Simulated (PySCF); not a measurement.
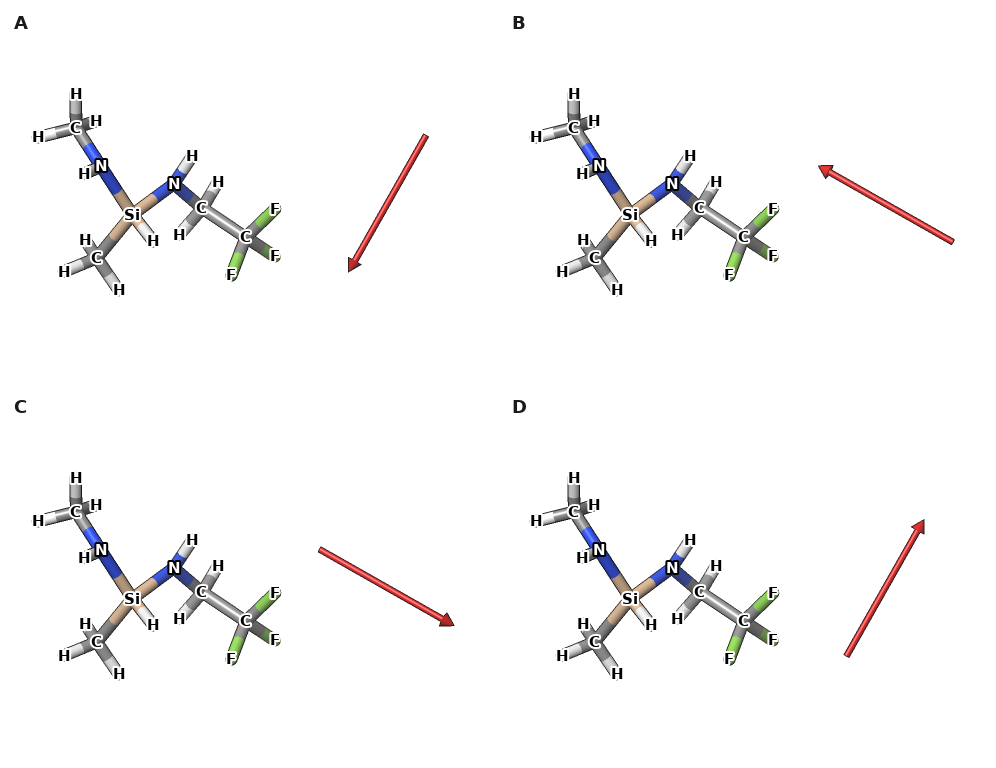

The same molecule four times, each with an arrow. The geometry was computed by an optimisation with GFN2-xTB. No frequency run is at hand to confirm it as a minimum. Properties computed with PBE0/pcSseg-1, gas phase (PySCF 2.14.0).

### Which arrow points along the dipole moment, from the negative to the positive end?

B. The dipole moment is 2.66 D.

The geometry is semi-empirical. Around Si such bond lengths and angles can be off by a tenth of an ångström or more and by several degrees, and values that hang on the shape move with them.

Time and hardware: the PBE0/pcSseg-1 NMR shielding run behind this (21 atoms in its input) took 47 s (wall time) on one thread of Arm Neoverse V2, with a peak memory of 1.1 GiB. The host was shared with other jobs.
